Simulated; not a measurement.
**A ladder of methods for InHF (SMILES [F][InH])**

The species is InHF (3 atoms), meant as a doublet with charge 0. As SMILES, `[F][InH]`. The coordinates come from a PBE0-D4/def2-TZVP relaxation.

```xyz
3

F     1.0884    0.9895    0.6943
In   -0.5225    0.3551   -0.2448
H    -0.5769   -1.4094   -0.4628
```

Each level gives the energy change with the F1–In2 bond stretched from 1.970 to 2.462 Å (eV). The values are calculated.

| level | kind | program | value (eV) | less FCI/STO-3G | CPU time (all runs) |
| --- | --- | --- | --- | --- | --- |
| UHF/STO-3G | Hartree–Fock | unnamed code | 1.40 | -0.17 | 2.4 s |
| U-r2SCAN/STO-3G | meta-GGA | unnamed code | 1.95 | +0.38 | 27 s |
| U-r2SCAN0/STO-3G | hybrid meta-GGA | unnamed code | 2.00 | +0.43 | 15 s |
| UB3LYP/STO-3G | global hybrid | unnamed code | 1.93 | +0.36 | 5.7 s |
| U-wB97M-V/STO-3G | range-separated hybrid | unnamed code | 2.06 | +0.49 | 54 s |
| RPA@PBE/STO-3G | RPA | unnamed code | 1.52 | -0.05 | 11 s |
| UCCSD(T)/STO-3G | coupled cluster or CI | unnamed code | 1.58 | +0.01 | 5.1 s |
| UCCSD/STO-3G | coupled cluster or CI | unnamed code | 1.44 | -0.13 | 4.9 s |
| FCI/STO-3G | exact in the basis | unnamed code | 1.57 | 0.00 | 7.7 s |

FCI/STO-3G is exact within its basis and frozen core, so for wave-function methods in that basis the difference is their error; functionals converge differently with the basis, so for them it is only a difference. All-electron rows without a relativistic Hamiltonian named are non-relativistic. The first shape isn't each level's own minimum. The values span 1.40 to 2.06 eV. Spin contamination of the reference (⟨S²⟩ at least 0.1 too high) touches UHF/STO-3G, UCCSD(T)/STO-3G, UCCSD/STO-3G. All rows use very small basis sets, so none should be taken for the real molecule's value. In the correlated wave-function rows the outer d shell of In is correlated, in sets not made for it. Times are those of the runs behind each value, whatever else they computed, on shared processors: orders of magnitude only.

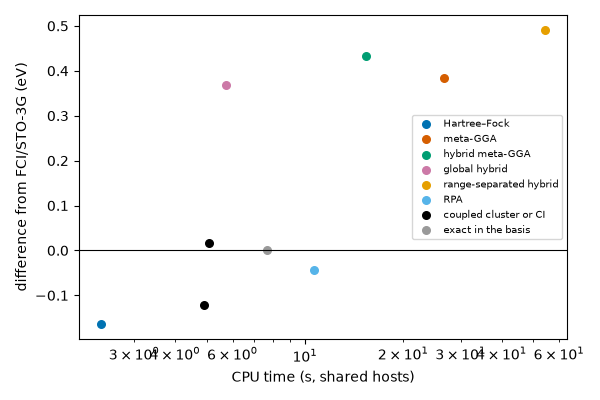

Difference from FCI/STO-3G against processor time, one point a level.
